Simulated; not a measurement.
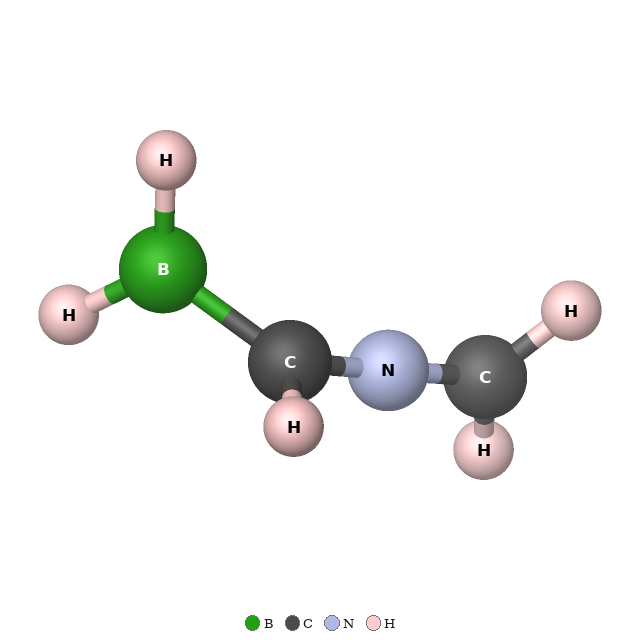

The species has charge +1 and is a spin singlet. The computed structure is the end point of a PBE0-D4/def2-TZVP optimisation. No frequency run is at hand to confirm it as a minimum. Properties computed with RKS PBE0-D4/def2-TZVPP.

What does the calculation give?

The species is C₂H₅BN⁺.
- HOMO energy (Kohn–Sham orbital): −14.91 eV
- LUMO energy (Kohn–Sham orbital): −7.39 eV
- HOMO–LUMO gap: 7.52 eV
- dispersion correction: −8.8 kJ/mol

Cost: the PBE0-D4/def2-TZVPP run behind this (9 atoms in its input) took 1.2 s on 2 threads of Intel Xeon 6975P-C. The host was shared with other jobs. The program was a development build.
